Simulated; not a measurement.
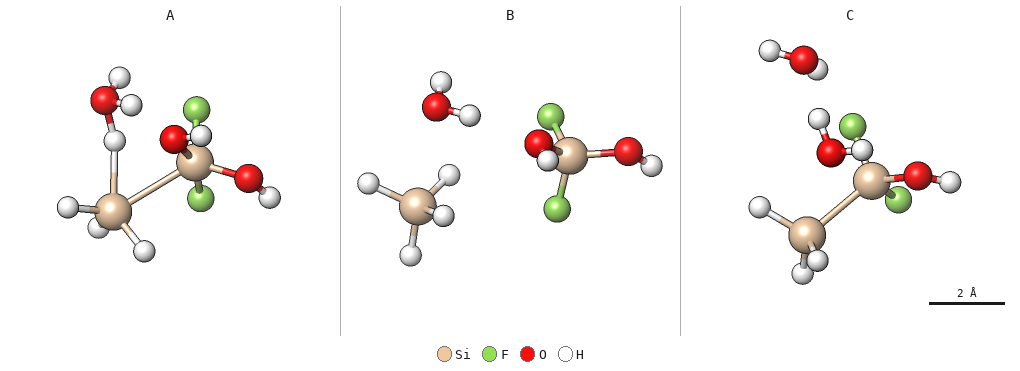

Three geometries of Si2H8O3F2: a saddle point and the two minima that it joins, in shuffled order. The picture is a ball-and-stick view, seen at a tilt. Sticks join atoms that are closer than about 1.2 times the sum of their covalent radii (a little more with hydrogen).

Stationary points at PBE0-D4/def2-TZVP, single-point energies with CCSD(T)/CBS, B2PLYP, BHLYP-D4, BLYP-D4, wB97M-V, SPW92 (LDA) (def2-TZVPP where no basis is named). The energies are electronic, without zero-point or thermal terms, and both ends are the minima reached downhill from the saddle, with any fragments still in contact. CCSD(T)/CBS stands for a frozen-core estimate: MP2 correlation extrapolated from def2-TZVPP and def2-QZVPP, CCSD(T) minus MP2 from the smaller set.

Question: Which frame is the transition state, what reaction does it lead through, and what barrier is to be expected?

Answer: Frame A is the saddle point. Counted by bonded pieces, C holds H₂O + H₂O + Si₂H₄OF₂ and B holds H₂O + SiH₂O₂F₂ + SiH₄. From C over the saddle to B, bonds form: O–Si (2.59 → 1.74 → 1.62 Å), H–Si (5.10 → 1.91 → 1.48 Å), H–O (1.80 → 1.03 → 0.96 Å). Bonds break: Si–Si (2.32 → 2.57 → 4.34 Å), H–O (0.98 → 1.53 → 2.02 Å), H–O (0.96 → 1.20 → 2.96 Å). The saddle has one imaginary mode, 915i cm⁻¹. With CCSD(T)/CBS the barrier is 43.1 kcal/mol from C and 65.1 kcal/mol from B, and B lies 22.0 kcal/mol below C.

```
      level  barrier from C (kcal/mol)  barrier from B (kcal/mol)  B less C (kcal/mol)
CCSD(T)/CBS                       43.1                       65.1                −22.0
     B2PLYP                       43.4                       66.5                −23.1
   BHLYP-D4                       48.2                       72.0                −23.8
    BLYP-D4                       39.6                       58.4                −18.9
    wB97M-V                       40.5                       61.9                −21.4
SPW92 (LDA)                       20.3                       31.9                −11.7
```

Against CCSD(T)/CBS, B2PLYP comes closest on the barrier from C (+0.3 kcal/mol) and SPW92 (LDA) misses most (−22.8 kcal/mol).

Run times: 18 of the runs behind this (inputs of 15 atoms) took 3.4 s to 3 min of wall time each (median 6.8 s), on one NVIDIA H100 GPU, with 4 threads of AMD EPYC 7R13. Among them: BLYP-D4/def2-TZVPP (3 runs), 3.4 to 5 s each; BHLYP-D4/def2-TZVPP (3 runs), 3.7 to 4.5 s each; wB97M-V/def2-TZVPP (3 runs), 7 to 8.5 s each; PBE0-D4/def2-TZVP vibrational analysis (3 runs), 2.8 to 3 min each. Launch command: `dft run in.yaml --threads 4 --pin off --events-out ev --progress --plain --max-ram 66560MiB --backend cuda --devices 0, --max-vram 37GiB`. This isn't a like-for-like benchmark. The hosts and some GPUs were shared, and the program was a development build.
